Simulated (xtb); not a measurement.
# Geometry relaxation of C3H5BrSi (part 1 of 3)

System: C3H5BrSi.
Method: GFN2-xTB (xtb 6.7.1).

The geometry comes from this level: GFN2-xTB.

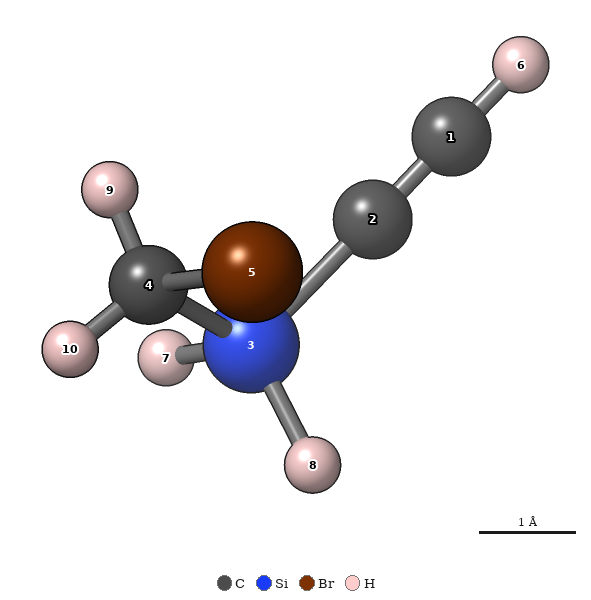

The input geometry (ball-and-stick view, seen at a tilt; atoms are numbered from 1 in the order of the input).

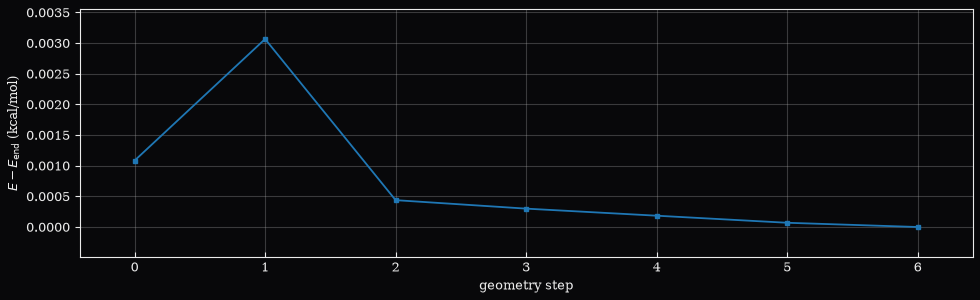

Progress of the relaxation, step by step (steps are counted from 0). The energy falls by next to nothing (0.0 kcal/mol) in 6 geometry steps. The largest moves after the best rigid fit, 0.007 Å, are those of C1, H6 and H9. By element the largest moves are H 0.007 Å, C 0.007 Å, Br 0.005 Å, Si 0.003 Å. (Atoms are counted from 1 in the order of the input.)

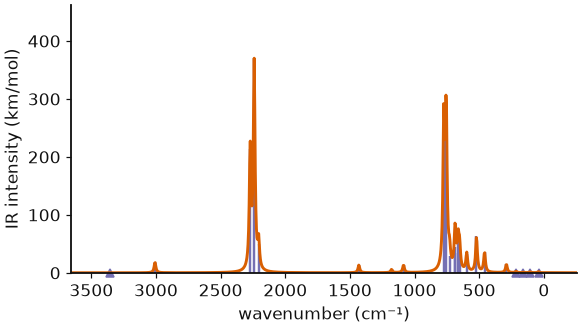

Harmonic infrared spectrum, unscaled: sticks (degenerate modes added up, dark ones marked on the axis) with a Lorentzian envelope of 16 cm⁻¹ full width, scaled to the tallest stick. 24 modes from 41 to 3357 cm⁻¹, none imaginary. The strongest line is at 2240 cm⁻¹ (370 km/mol).

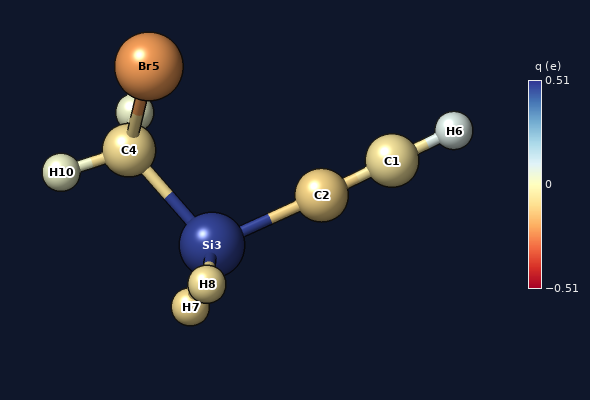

Mulliken charges, as the colour of each atom (ball-and-stick view, seen at a tilt; atoms are numbered from 1 in the order of the input). By element: C −0.11 to −0.06, Si +0.48, Br −0.22 and H −0.09 to +0.08 e.

The input that produced these results follows, with the program's output.

**Input (start.xyz)**
```
10

C     -2.221030    -0.138890     1.296610
C     -1.168430    -0.448870     0.804800
Si     0.443770    -0.870480     0.010900
C      1.145860     0.780520    -0.659380
Br    -0.021100     1.494060    -2.058870
H     -3.144490     0.122370     1.728330
H      1.398220    -1.374560     1.003510
H      0.236680    -1.782380    -1.114450
H      1.204670     1.552210     0.104050
H      2.125830     0.666020    -1.115520
```

Command:
```bash
xtb start.xyz --gfn 2 --ohess vtight -c 0 --parallel 1 > start.out
```

**Log**
```
* xtb version 6.7.1
   ID    Z sym.   atoms
    1    6 C      1, 2, 4
    2   14 Si     3
    3   35 Br     5
    4    1 H      6-10

           -------------------------------------------------
          |                Calculation Setup                |
           -------------------------------------------------

          program call               : xtb start.xyz --gfn 2 --ohess vtight -c 0 --parallel 1
          coordinate file            : start.xyz
          omp threads                :                     1

           -------------------------------------------------
          |                 G F N 2 - x T B                 |
           -------------------------------------------------

      * Hamiltonian:
        H0-scaling (s, p, d)           1.850000    2.230000    2.230000
        zeta-weighting                 0.500000
      * Dispersion:
        s8                             2.700000
        a1                             0.520000
        a2                             5.000000
        s9                             5.000000
      * Repulsion:
        kExp                           1.500000    1.000000
        rExp                           1.000000
      * Coulomb:
        alpha                          2.000000
        third order                    shell-resolved
        anisotropic                    true
        a3                             3.000000
        a5                             4.000000
        cn-shift                       1.200000
        cn-exp                         4.000000
        max-rad                        5.000000

          ...................................................
          :                      SETUP                      :
          :.................................................:
          :  # basis functions                  37          :
          :  # atomic orbitals                  35          :
          :  # shells                           17          :
          :  # electrons                        28          :
          :  max. iterations                   250          :
          :  Hamiltonian                  GFN2-xTB          :
          :  restarted?                      false          :
          :  GBSA solvation                  false          :
          :  PC potential                    false          :
          :  electronic temp.          300.0000000     K    :
          :  accuracy                    1.0000000          :
          :  -> integral cutoff          0.2500000E+02      :
          :  -> integral neglect         0.1000000E-07      :
          :  -> SCF convergence          0.1000000E-05 Eh   :
          :  -> wf. convergence          0.1000000E-03 e    :
          :  Broyden damping             0.4000000          :
          :  net charge                          0          :
          :  unpaired electrons                  0          :
          ...................................................

 iter      E             dE          RMSdq      gap      omega  full diag
   1    -14.8495045 -0.148495E+02  0.818E+00    5.07       0.0  T
   2    -14.9069221 -0.574176E-01  0.501E+00    4.31       1.0  T
   3    -14.9067276  0.194577E-03  0.212E+00    4.40       1.0  T
   4    -14.9122945 -0.556696E-02  0.104E+00    4.27       1.0  T
   5    -14.9072063  0.508825E-02  0.906E-01    4.32       1.0  T
   6    -14.9130685 -0.586227E-02  0.379E-01    4.33       1.0  T
   7    -14.9133796 -0.311006E-03  0.236E-01    4.29       1.0  T
   8    -14.9134548 -0.752615E-04  0.174E-01    4.30       1.0  T
   9    -14.9134977 -0.429051E-04  0.113E-01    4.31       1.0  T
  10    -14.9135188 -0.210558E-04  0.609E-02    4.33       1.0  T
  11    -14.9135230 -0.419265E-05  0.120E-02    4.33       2.6  T
  12    -14.9135230 -0.675810E-07  0.431E-03    4.33       7.3  T
  13    -14.9135231 -0.242321E-07  0.235E-03    4.33      13.4  T
  14    -14.9135231 -0.566426E-08  0.102E-03    4.33      31.1  T
  15    -14.9135231 -0.147413E-08  0.332E-04    4.33      95.3  T
  16    -14.9135231  0.113687E-11  0.228E-04    4.33     138.6  T

   *** convergence criteria satisfied after 16 iterations ***

         #    Occupation            Energy/Eh            Energy/eV
      -------------------------------------------------------------
         1        2.0000           -0.8267390             -22.4967
       ...           ...                  ...                  ...
         8        2.0000           -0.4524601             -12.3121
         9        2.0000           -0.4503916             -12.2558
        10        2.0000           -0.4456630             -12.1271
        11        2.0000           -0.4317603             -11.7488
        12        2.0000           -0.4310862             -11.7305
        13        2.0000           -0.3964013             -10.7866
        14        2.0000           -0.3896948             -10.6041 (HOMO)
        15                         -0.2305856              -6.2746 (LUMO)
        16                         -0.2279038              -6.2016
        17                         -0.2058215              -5.6007
        18                         -0.1943247              -5.2878
        19                         -0.1556810              -4.2363
       ...                                ...                  ...
        35                          1.3446230              36.5891
      -------------------------------------------------------------
                  HL-Gap            0.1591093 Eh            4.3296 eV
             Fermi-level           -0.3101402 Eh           -8.4393 eV

 SCC (total)                   0 d,  0 h,  0 min,  0.008 sec
 SCC setup                      ...        0 min,  0.000 sec (  1.209%)
 Dispersion                     ...        0 min,  0.000 sec (  0.894%)
 classical contributions        ...        0 min,  0.000 sec (  0.291%)
 integral evaluation            ...        0 min,  0.001 sec ( 14.537%)
 iterations                     ...        0 min,  0.004 sec ( 59.640%)
 molecular gradient             ...        0 min,  0.002 sec ( 22.237%)
 printout                       ...        0 min,  0.000 sec (  0.971%)

         :::::::::::::::::::::::::::::::::::::::::::::::::::::
         ::                     SUMMARY                     ::
         :::::::::::::::::::::::::::::::::::::::::::::::::::::
         :: total energy             -14.696210479794 Eh    ::
         :: gradient norm              0.000666580100 Eh/a0 ::
         :: HOMO-LUMO gap              4.329583781155 eV    ::
         ::.................................................::
         :: SCC energy               -14.913511601693 Eh    ::
         :: -> isotropic ES            0.021194937443 Eh    ::
         :: -> anisotropic ES         -0.001258485248 Eh    ::
         :: -> anisotropic XC          0.008356964282 Eh    ::
         :: -> dispersion             -0.007106004021 Eh    ::
         :: repulsion energy           0.217301121899 Eh    ::
         :: add. restraining           0.000000000000 Eh    ::
         :: total charge              -0.000000000000 e     ::
         :::::::::::::::::::::::::::::::::::::::::::::::::::::

      -----------------------------------------------------------
     |                   =====================                   |
     |                        A N C O P T                        |
     |                   =====================                   |
     |               Approximate Normal Coordinate               |
     |                Rational Function Optimizer                |
      -----------------------------------------------------------
      -----------------------------------------------------------
     |                   =====================                   |
     |                        A N C O P T                        |
     |                   =====================                   |
     |               Approximate Normal Coordinate               |
     |                Rational Function Optimizer                |
      -----------------------------------------------------------

          ...................................................
          :                      SETUP                      :
          :.................................................:
          :   optimization level         verytight          :
          :   max. optcycles                   200          :
          :   ANC micro-cycles                  20          :
          :   degrees of freedom                24          :
          :.................................................:
          :   RF solver                   davidson          :
          :   write xtbopt.log                true          :
          :   linear?                        false          :
          :   energy convergence         0.1000000E-06 Eh   :
          :   grad. convergence          0.2000000E-03 Eh/α :
          :   maxmium RF displ.          1.0000000          :
          :   Hlow (freq-cutoff)         0.1000000E-01      :
          :   Hmax (freq-cutoff)         5.0000000          :
          :   S6 in model hess.         20.0000000          :
          ...................................................

generating ANC from exact Hessian ...
Using Lindh-Hessian (1995)
 Shifting diagonal of input Hessian by    9.8015063666456962E-003
 Lowest  eigenvalues of input Hessian
    0.000000    0.000000    0.000000    0.000000    0.000000    0.000000
    0.010000    0.010092    0.012497    0.014084    0.016607    0.022777
    0.025766    0.031381    0.034776    0.043842    0.048352    0.066531
 Highest eigenvalues
    0.617770    0.668877    0.851836    0.936255    1.045335    2.403351

........................................................................
.............................. CYCLE    1 ..............................
........................................................................

 iter      E             dE          RMSdq      gap      omega  full diag
   1    -14.9135231 -0.149135E+02  0.446E-05    4.33       0.0  T
   2    -14.9135231 -0.390976E-11  0.165E-05    4.33    1916.6  T
   3    -14.9135231 -0.618172E-12  0.171E-05    4.33    1845.8  T
     SCC iter.                  ...        0 min,  0.001 sec
     gradient                   ...        0 min,  0.002 sec
 * total energy  :   -14.6962105 Eh     change       -0.1089493E-09 Eh
   gradient norm :     0.0006661 Eh/α   predicted     0.0000000E+00 (-100.00%)
   displ. norm   :     0.0179856 α      lambda       -0.2032896E-05
   maximum displ.:     0.0148385 α      in ANC's #2, #1, #13, ...

........................................................................
.............................. CYCLE    2 ..............................
........................................................................

 iter      E             dE          RMSdq      gap      omega  full diag
   1    -14.9131978 -0.149132E+02  0.351E-02    4.33       0.0  T
   2    -14.9131979 -0.106751E-07  0.210E-02    4.33       1.5  T
   3    -14.9131975  0.347761E-06  0.588E-03    4.33       5.4  T
   4    -14.9131979 -0.372295E-06  0.854E-04    4.33      37.0  T
   5    -14.9131979 -0.262576E-09  0.410E-04    4.33      77.2  T
     SCC iter.                  ...        0 min,  0.002 sec
     gradient                   ...        0 min,  0.002 sec
 * total energy  :   -14.6962073 Eh     change        0.3132724E-05 Eh
   gradient norm :     0.0008287 Eh/α   predicted    -0.1016304E-05 (-132.44%)
   displ. norm   :     0.0139208 α      lambda       -0.5648375E-05
   maximum displ.:     0.0102054 α      in ANC's #2, #4, #5, ...
```

Run time: the xtb run behind this (10 atoms in its input) needed 0.37 s of wall time on one thread of AMD EPYC 9R14 (Zen 4). The host was shared with other jobs, which can slow a run.
